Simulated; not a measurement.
**Nudged elastic band of Si (part 1 of 3)**

Si (defect cell, 17 atoms in the cell), computed with DFT PBE, scalar-relativistic, plane waves, PAW, PAW set soft_1, no spin polarisation.

It belongs to a series of runs on one base structure; here: band between the two ends. Figures and captions count atoms from 1; the log counts them from 0 in places.

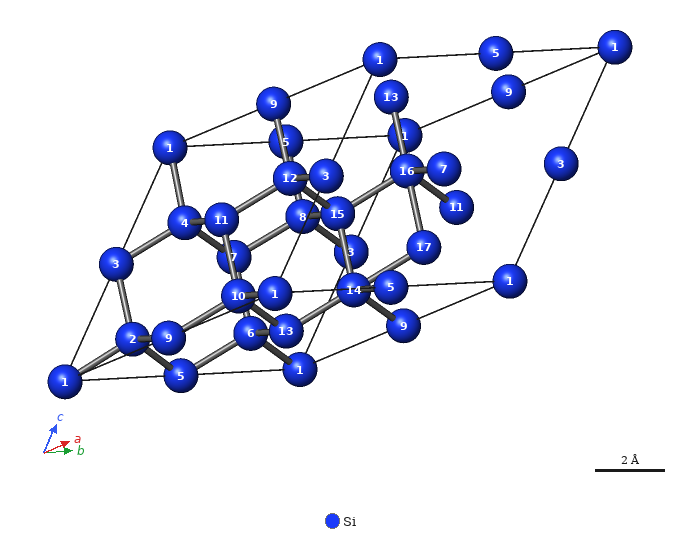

Figure 1. The structure as given in the input (ball-and-stick view of the cell of the calculation, seen at an oblique angle; atoms are numbered from 1 in the order of the input). An atom can appear more than once, as a periodic image.

## Input
```yaml
crystal:
  lattice:
    - [0.0, 5.43, 5.43]
    - [5.43, 0.0, 5.43]
    - [5.43, 5.43, 0.0]
  atoms:
    - { symbol: Si, position: [0.00385146, 0.00358907, -0.00375158] }
    - { symbol: Si, position: [0.12529418, 0.12468366, 0.12618481] }
    - { symbol: Si, position: [0.0003452, 5.531e-05, 0.49977613] }
    - { symbol: Si, position: [0.12530264, 0.12476236, 0.6237293] }
    - { symbol: Si, position: [0.0034531, 0.49704873, -0.00329875] }
    - { symbol: Si, position: [0.13173638, 0.62334676, 0.1223672] }
    - { symbol: Si, position: [0.00340952, 0.49713151, 0.50261007] }
    - { symbol: Si, position: [0.12516576, 0.62635817, 0.62414369] }
    - { symbol: Si, position: [0.49754034, 0.00299017, -0.00314817] }
    - { symbol: Si, position: [0.62363678, 0.13160636, 0.12233284] }
    - { symbol: Si, position: [0.49754506, 0.00301637, 0.50251201] }
    - { symbol: Si, position: [0.62658042, 0.12471429, 0.62429113] }
    - { symbol: Si, position: [0.50033295, 0.50022652, -0.00038663] }
    - { symbol: Si, position: [0.62328778, 0.6228456, 0.12265603] }
    - { symbol: Si, position: [0.49738499, 0.4970574, 0.50271567] }
    - { symbol: Si, position: [0.6232794, 0.62291385, 0.63099851] }
    - { symbol: Si, position: [0.75060183, 0.75022626, 0.24946875] }
basis:
  ecutwfc: 420.0
kpoints:
  mp_grid: { grid: [2, 2, 2] }
hamiltonian:
  xc: pbe
  pseudopotentials: { kind: paw, paw: { folder: soft_1 } }
scf:
  occupations: { method: gaussian, width: 0.02 }
  lower_state_search: "off"
neb:
  images: 5
  f_tol: 0.05
  initial_path: idpp
  max_iterations: 68
  final_atoms:
    - { symbol: Si, position: [0.00070924, -0.00123832, -9.18e-06] }
    - { symbol: Si, position: [0.12263877, 0.12781293, 0.12129168] }
    - { symbol: Si, position: [-0.00492174, 0.00122772, 0.50149123] }
    - { symbol: Si, position: [0.12250515, 0.12760545, 0.62778519] }
    - { symbol: Si, position: [0.00076677, 0.50005585, 0.00029378] }
    - { symbol: Si, position: [0.12501896, 0.62491135, 0.1250305] }
    - { symbol: Si, position: [0.00072631, 0.49980694, 0.49888447] }
    - { symbol: Si, position: [0.12264991, 0.62101403, 0.62804105] }
    - { symbol: Si, position: [0.50279981, 0.00190628, -0.00726859] }
    - { symbol: Si, position: [0.62839548, 0.12786122, 0.12139779] }
    - { symbol: Si, position: [0.50264286, 0.00147662, 0.50170655] }
    - { symbol: Si, position: [0.62645558, 0.12391609, 0.62408444] }
    - { symbol: Si, position: [0.49884972, 0.50011976, 0.00034222] }
    - { symbol: Si, position: [0.6284653, 0.62142191, 0.12171086] }
    - { symbol: Si, position: [0.50276414, 0.49256757, 0.5021167] }
    - { symbol: Si, position: [0.62841143, 0.62113735, 0.62807765] }
    - { symbol: Si, position: [0.37648468, 0.87391572, 0.37405841] }
  order_check: true
```

Run as:
```bash
dft run input.yaml --threads 1 --pin off --max-ram 3072MiB --backend cpu --events-out ev --progress --plain --runs-dir out
```

## Log
```
Warning: neb: disabling space-group detection — the band's intermediate images generally break the endpoint symmetry, so no spatial operation reduces the k-mesh or symmetrises the density, except that a semilocal band can use its path's symmetry ahead of convergence; time reversal is kept, so that k and −k are solved as one point where they differ and the mesh holds both, and exact exchange and, on two spinor components, a DFT+U term hold to it where the run has them: on two components no moment then forms, and a state that bears one, which a typed moment (crystal.atoms[].spin; refused beside efield: under a hybrid functional) reaches, can lie lower, under hf by electronvolts; crystal.symmetry.detect: false (a key that needs symmetry detection or time reversal refuses this as the deck is read) with time_reversal: false beside it drops time reversal too
Engine: dft, aarch64-unknown-linux-gnu
Pseudopotentials: kind: paw
Pseudopotential: Si, paw, valence charge 4, recommended cutoff 420 eV (normal), [file]
Functional definition: PBE
  parameter kappa = 0.804
  parameter beta = 0.06672455060314922
  exchange = pbe_x(kappa = kappa, mu = beta*pi^2/3)
  correlation = pbe_c(beta = beta)
NEB image 0
Crystal: 17 atoms, lattice volume = 320.206 Å³
Basis set: ecut = 420 eV, 6231 PW (Γ), exchange–correlation on 108×108×108 points (8 copies of the dense FFT grid, shifted against one another)
Bands: 51, of which v1, the nominal top of the filled ones, is band 34 counted from 1 (33 counted from 0)
Symmetry: 1 space group operations
k-points: 8
Non-local potential: Si, projectors of the file, l = 0: 2, l = 1: 2, l = 2: 1
PAW form: soft (Blöchl's): semilocal exchange-correlation on the pseudo side does not see the compensation charge
PAW one-centre angular grid: Si, 110 points (default); XC on 64 Gauss nodes
Initial density: superposition of atomic densities (chi_scale 0.1, normalization cell)
Initial wavefunctions: pseudopotential atomic-orbital guess
Functional: x = pbe(κ = 0.804, μ = 0.2195149727645171), c = pbe(β = 0.06672455060314922)
SCF iter   1: F=—  HF=-10806.165036 eV  |F-HF|=—  |Δ(HF+E_count)|=         —  Δρ=4.52e-2  dr2=6.39e0  ethr=3.10e-3  ⟨swp⟩=9.2  Hψ=2328  notcnv=0  defer=21
preconditioner: auto → Resta (q_TF=auto, 2.107 Å⁻¹)  ε∞=5.4  [insulator: Δε(μ)=0.163 eV  Ē_g=8.114 eV  σ=0.020 eV  W_gap=0.64  n_scr=58 (ndim 8)  ℏωp=17.1 eV  f_vac=0.000  D(μ)=19.26/eV (n_scr^D=180)  ε∞_Penn≈5.4]
SCF iter   2: F=—  HF=-10805.056956 eV  |F-HF|=—  |Δ(HF+E_count)|=    1.11e0  Δρ=2.61e-2  dr2=2.17e0  ethr=3.10e-3  ⟨swp⟩=1.6  Hψ=489  notcnv=0  defer=39
SCF iter   3: F=—  HF=-10804.539094 eV  |F-HF|=—  |Δ(HF+E_count)|=   5.18e-1  Δρ=2.34e-3  dr2=2.09e-2  ethr=3.10e-3  ⟨swp⟩=3.0  Hψ=662  notcnv=0  defer=39
SCF iter   4: F=—  HF=-10804.554324 eV  |F-HF|=—  |Δ(HF+E_count)|=   1.52e-2  Δρ=7.34e-4  dr2=2.48e-3  ethr=3.08e-5  ⟨swp⟩=2.5  Hψ=557  notcnv=0  defer=77
SCF iter   5: F=—  HF=-10804.556983 eV  |F-HF|=—  |Δ(HF+E_count)|=   2.66e-3  Δρ=1.26e-4  dr2=1.47e-4  ethr=3.64e-6  ⟨swp⟩=2.0  Hψ=654  notcnv=0  defer=77
SCF iter   6: F=—  HF=-10804.557036 eV  |F-HF|=—  |Δ(HF+E_count)|=   5.29e-5  Δρ=3.72e-5  dr2=1.05e-5  ethr=2.16e-7  ⟨swp⟩=2.0  Hψ=520  notcnv=0  defer=77
SCF iter   7: F=—  HF=-10804.556945 eV  |F-HF|=—  |Δ(HF+E_count)|=   9.14e-5  Δρ=8.01e-6  dr2=3.87e-7  ethr=1.55e-8  ⟨swp⟩=2.1  Hψ=580  notcnv=0  defer=77
SCF iter   8: F=-10804.556945 eV  HF=-10804.556945 eV  |F-HF|=1.44e-8  |Δ(HF+E_count)|=   3.64e-7  Δρ=2.06e-6  dr2=2.11e-8  ethr=1.47e-10  ⟨swp⟩=5.0  Hψ=1360  notcnv=0
SCF 1 converged in 8 iterations: F = -10804.556945 eV  dr2 = 2.11e-8
  greatest PAW one-centre occupation: 0.713 electrons in one spin orbital (limit 2), on the Si atom at site 16 (counted from 0), in its partial waves of l = 0
NSCF: frozen V_eff on 8 k-points
NEB image 6
SCF iter   1: F=—  HF=-10806.163953 eV  |F-HF|=—  |Δ(HF+E_count)|=         —  Δρ=4.52e-2  dr2=6.38e0  ethr=3.10e-3  ⟨swp⟩=9.0  Hψ=2334  notcnv=0  defer=24
preconditioner: auto → Resta (q_TF=auto, 2.107 Å⁻¹)  ε∞=5.4  [insulator: Δε(μ)=0.163 eV  Ē_g=8.115 eV  σ=0.020 eV  W_gap=0.66  n_scr=58 (ndim 8)  ℏωp=17.1 eV  f_vac=0.000  D(μ)=19.28/eV (n_scr^D=180)  ε∞_Penn≈5.4]
SCF iter   2: F=—  HF=-10805.056921 eV  |F-HF|=—  |Δ(HF+E_count)|=    1.11e0  Δρ=2.61e-2  dr2=2.17e0  ethr=3.10e-3  ⟨swp⟩=1.8  Hψ=488  notcnv=0  defer=39
SCF iter   3: F=—  HF=-10804.538949 eV  |F-HF|=—  |Δ(HF+E_count)|=   5.18e-1  Δρ=2.34e-3  dr2=2.09e-2  ethr=3.10e-3  ⟨swp⟩=3.0  Hψ=670  notcnv=0  defer=39
SCF iter   4: F=—  HF=-10804.554202 eV  |F-HF|=—  |Δ(HF+E_count)|=   1.53e-2  Δρ=7.31e-4  dr2=2.44e-3  ethr=3.08e-5  ⟨swp⟩=2.8  Hψ=572  notcnv=0  defer=73
SCF iter   5: F=—  HF=-10804.556852 eV  |F-HF|=—  |Δ(HF+E_count)|=   2.65e-3  Δρ=1.24e-4  dr2=1.38e-4  ethr=3.59e-6  ⟨swp⟩=2.0  Hψ=650  notcnv=0  defer=73
SCF iter   6: F=—  HF=-10804.556906 eV  |F-HF|=—  |Δ(HF+E_count)|=   5.40e-5  Δρ=3.69e-5  dr2=1.06e-5  ethr=2.02e-7  ⟨swp⟩=2.0  Hψ=524  notcnv=0  defer=73
SCF iter   7: F=—  HF=-10804.556804 eV  |F-HF|=—  |Δ(HF+E_count)|=   1.03e-4  Δρ=8.12e-6  dr2=3.68e-7  ethr=1.57e-8  ⟨swp⟩=2.0  Hψ=561  notcnv=0  defer=73
SCF iter   8: F=-10804.556804 eV  HF=-10804.556804 eV  |F-HF|=1.64e-8  |Δ(HF+E_count)|=   3.73e-7  Δρ=2.08e-6  dr2=2.03e-8  ethr=1.47e-10  ⟨swp⟩=5.0  Hψ=1381  notcnv=0
SCF 2 converged in 8 iterations: F = -10804.556804 eV  dr2 = 2.03e-8
NSCF: frozen V_eff on 8 k-points
NEB end point (image 0): max|allowed force component| = 1.502e-2 eV/Å (the criterion of neb.relax_end_points is 1.000e-2)
NEB end point (image 6): max|allowed force component| = 2.536e-2 eV/Å (the criterion of neb.relax_end_points is 1.000e-2)
NEB image 1
SCF iter   1: F=—  HF=-10805.827534 eV  |F-HF|=—  |Δ(HF+E_count)|=         —  Δρ=4.56e-2  dr2=6.47e0  ethr=3.10e-3  ⟨swp⟩=9.4  Hψ=2383  notcnv=0  defer=29
preconditioner: auto → Resta (q_TF=auto, 2.107 Å⁻¹)  ε∞=5.5  [insulator: Δε(μ)=0.031 eV  Ē_g=8.096 eV  σ=0.020 eV  W_gap=0.72  n_scr=58 (ndim 8)  ℏωp=17.1 eV  f_vac=0.000  D(μ)=8.56/eV (n_scr^D=58)  ε∞_Penn≈5.5]
SCF iter   2: F=—  HF=-10804.691546 eV  |F-HF|=—  |Δ(HF+E_count)|=    1.14e0  Δρ=2.64e-2  dr2=2.18e0  ethr=3.10e-3  ⟨swp⟩=1.8  Hψ=502  notcnv=0  defer=57
SCF iter   3: F=—  HF=-10804.169969 eV  |F-HF|=—  |Δ(HF+E_count)|=   5.22e-1  Δρ=2.80e-3  dr2=4.83e-2  ethr=3.10e-3  ⟨swp⟩=3.0  Hψ=649  notcnv=0  defer=57
SCF iter   4: F=—  HF=-10804.176501 eV  |F-HF|=—  |Δ(HF+E_count)|=   6.53e-3  Δρ=1.38e-3  dr2=9.38e-3  ethr=7.11e-5  ⟨swp⟩=3.5  Hψ=573  notcnv=0  defer=83
SCF iter   5: F=—  HF=-10804.182231 eV  |F-HF|=—  |Δ(HF+E_count)|=   5.73e-3  Δρ=6.19e-4  dr2=3.78e-3  ethr=1.38e-5  ⟨swp⟩=2.0  Hψ=560  notcnv=0  defer=83
SCF iter   6: F=—  HF=-10804.182593 eV  |F-HF|=—  |Δ(HF+E_count)|=   3.62e-4  Δρ=1.21e-4  dr2=8.24e-5  ethr=5.57e-6  ⟨swp⟩=2.4  Hψ=503  notcnv=0  defer=83
SCF iter   7: F=—  HF=-10804.182572 eV  |F-HF|=—  |Δ(HF+E_count)|=   2.12e-5  Δρ=3.95e-5  dr2=8.47e-6  ethr=1.21e-7  ⟨swp⟩=2.0  Hψ=591  notcnv=0  defer=83
SCF iter   8: F=—  HF=-10804.182579 eV  |F-HF|=—  |Δ(HF+E_count)|=   7.30e-6  Δρ=1.11e-5  dr2=7.02e-7  ethr=1.25e-8  ⟨swp⟩=2.0  Hψ=579  notcnv=0  defer=83
SCF iter   9: F=-10804.182580 eV  HF=-10804.182580 eV  |F-HF|=4.96e-9  |Δ(HF+E_count)|=   5.45e-7  Δρ=3.30e-6  dr2=7.66e-8  ethr=1.47e-10  ⟨swp⟩=5.0  Hψ=1422  notcnv=0
SCF 3 converged in 9 iterations: F = -10804.182580 eV  dr2 = 7.66e-8
[...]
  greatest PAW one-centre occupation: 0.709 electrons in one spin orbital (limit 2), on the Si atom at site 16 (counted from 0), in its partial waves of l = 0
NEB image 2
preconditioner: auto → Kerker (q_TF=auto, 2.107 Å⁻¹)  [metal: Δε(μ)=0.017 eV  Ē_g=8.106 eV  σ=0.020 eV  W_gap=0.45  n_scr=58 (ndim 8)  ℏωp=17.1 eV  f_vac=0.000  D(μ)=12.58/eV (n_scr^D=112)]
  greatest PAW one-centre occupation: 0.702 electrons in one spin orbital (limit 2), on the Si atom at site 16 (counted from 0), in its partial waves of l = 0
NEB image 3
preconditioner: auto → Resta (q_TF=auto, 2.107 Å⁻¹)  ε∞=5.4  [insulator: Δε(μ)=0.055 eV  Ē_g=8.118 eV  σ=0.020 eV  W_gap=0.95  n_scr=58 (ndim 8)  ℏωp=17.1 eV  f_vac=0.000  D(μ)=2.44/eV (n_scr^D=14)  ε∞_Penn≈5.4]
  greatest PAW one-centre occupation: 0.699 electrons in one spin orbital (limit 2), on the Si atom at site 16 (counted from 0), in its partial waves of l = 0
NEB image 4
preconditioner: auto → Resta (q_TF=auto, 2.107 Å⁻¹)  ε∞=5.5  [insulator: Δε(μ)=0.073 eV  Ē_g=8.108 eV  σ=0.020 eV  W_gap=0.99  n_scr=58 (ndim 8)  ℏωp=17.1 eV  f_vac=0.000  D(μ)=0.49/eV (n_scr^D=0)  ε∞_Penn≈5.5]
preconditioner: auto → Kerker (q_TF=auto, 2.107 Å⁻¹)  [metal: Δε(μ)=0.018 eV  Ē_g=8.048 eV  σ=0.020 eV  W_gap=0.47  n_scr=58 (ndim 8)  ℏωp=17.1 eV  f_vac=0.000  D(μ)=17.45/eV (n_scr^D=168)]
  greatest PAW one-centre occupation: 0.701 electrons in one spin orbital (limit 2), on the Si atom at site 16 (counted from 0), in its partial waves of l = 0
NEB image 5
preconditioner: auto → Kerker (q_TF=auto, 2.107 Å⁻¹)  [metal: Δε(μ)=0.004 eV  Ē_g=8.096 eV  σ=0.020 eV  W_gap=0.10  n_scr=58 (ndim 8)  ℏωp=17.1 eV  f_vac=0.000  D(μ)=15.26/eV (n_scr^D=136)]
preconditioner: auto → Resta (q_TF=auto, 2.107 Å⁻¹)  ε∞=5.5  [insulator: Δε(μ)=0.040 eV  Ē_g=8.045 eV  σ=0.020 eV  W_gap=0.84  n_scr=58 (ndim 8)  ℏωp=17.1 eV  f_vac=0.000  D(μ)=7.57/eV (n_scr^D=58)  ε∞_Penn≈5.5]
NEB iter   1: max|band force component| = 2.489e0 eV/Å  barrier→ = 0.9641 eV  barrier← = 0.9639 eV  Δτ_max = 0.1412 Å  (63 SCF iters)
NEB image 1
Initial density: handed on by an earlier stage of this run
Initial wavefunctions: those handed on with the density
preconditioner: auto → Kerker (q_TF=auto, 2.107 Å⁻¹)  [metal: Δε(μ)=0.005 eV  Ē_g=7.969 eV  σ=0.020 eV  W_gap=0.15  n_scr=58 (ndim 8)  ℏωp=17.1 eV  f_vac=0.000  D(μ)=14.49/eV (n_scr^D=136)]
  greatest PAW one-centre occupation: 0.707 electrons in one spin orbital (limit 2), on the Si atom at site 16 (counted from 0), in its partial waves of l = 0
NEB image 2
preconditioner: auto → Resta (q_TF=auto, 2.107 Å⁻¹)  ε∞=5.6  [insulator: Δε(μ)=0.031 eV  Ē_g=7.974 eV  σ=0.020 eV  W_gap=0.72  n_scr=58 (ndim 8)  ℏωp=17.1 eV  f_vac=0.000  D(μ)=13.09/eV (n_scr^D=112)  ε∞_Penn≈5.6]
preconditioner: auto → Kerker (q_TF=auto, 2.107 Å⁻¹)  [metal: Δε(μ)=0.010 eV  Ē_g=7.973 eV  σ=0.020 eV  W_gap=0.28  n_scr=58 (ndim 8)  ℏωp=17.1 eV  f_vac=0.000  D(μ)=24.93/eV (n_scr^D=282)]
  greatest PAW one-centre occupation: 0.697 electrons in one spin orbital (limit 2), on the Si atom at site 16 (counted from 0), in its partial waves of l = 0
NEB image 3
preconditioner: auto → Resta (q_TF=auto, 2.107 Å⁻¹)  ε∞=5.6  [insulator: Δε(μ)=0.031 eV  Ē_g=7.987 eV  σ=0.020 eV  W_gap=0.73  n_scr=58 (ndim 8)  ℏωp=17.1 eV  f_vac=0.000  D(μ)=7.69/eV (n_scr^D=58)  ε∞_Penn≈5.6]
  greatest PAW one-centre occupation: 0.692 electrons in one spin orbital (limit 2), on the Si atom at site 16 (counted from 0), in its partial waves of l = 0
NEB image 4
preconditioner: auto → Kerker (q_TF=auto, 2.107 Å⁻¹)  [metal: Δε(μ)=0.016 eV  Ē_g=7.974 eV  σ=0.020 eV  W_gap=0.44  n_scr=58 (ndim 8)  ℏωp=17.1 eV  f_vac=0.000  D(μ)=14.78/eV (n_scr^D=136)]
  greatest PAW one-centre occupation: 0.695 electrons in one spin orbital (limit 2), on the Si atom at site 16 (counted from 0), in its partial waves of l = 0
NEB image 5
preconditioner: auto → Kerker (q_TF=auto, 2.107 Å⁻¹)  [metal: Δε(μ)=0.017 eV  Ē_g=7.968 eV  σ=0.020 eV  W_gap=0.44  n_scr=58 (ndim 8)  ℏωp=17.1 eV  f_vac=0.000  D(μ)=14.20/eV (n_scr^D=112)]
preconditioner: auto → Resta (q_TF=auto, 2.107 Å⁻¹)  ε∞=5.6  [insulator: Δε(μ)=0.019 eV  Ē_g=7.968 eV  σ=0.020 eV  W_gap=0.51  n_scr=58 (ndim 8)  ℏωp=17.1 eV  f_vac=0.000  D(μ)=13.04/eV (n_scr^D=112)  ε∞_Penn≈5.6]
NEB iter   2: max|band force component| = 1.024e0 eV/Å  barrier→ = 0.5095 eV  barrier← = 0.5094 eV  Δτ_max = 0.1754 Å  (36 SCF iters)
[... from here on the SCF iterations and repeated set-up lines of each step are left out, up to the last step ...]
NEB image 1
NEB image 2
NEB image 3
NEB image 4
NEB image 5
NEB iter   3: max|band force component| = 2.958e-1 eV/Å  barrier→ = 0.3748 eV  barrier← = 0.3747 eV  CI = image 4  Δτ_max = 0.1776 Å  (35 SCF iters)
NEB image 1
NEB image 2
NEB image 3
NEB image 4
NEB image 5
NEB iter   4: max|band force component| = 1.967e-1 eV/Å  barrier→ = 0.3149 eV  barrier← = 0.3148 eV  CI = image 3  Δτ_max = 0.0281 Å  (35 SCF iters)
NEB image 1
NEB image 2
NEB image 3
NEB image 4
NEB image 5
```

Timing: the PBE path search behind this (17 atoms in its input) took 7.3 min of wall time on one thread of Arm Neoverse V1, with a peak memory of 0.84 GiB. The host was shared with other jobs. The program was a development build.
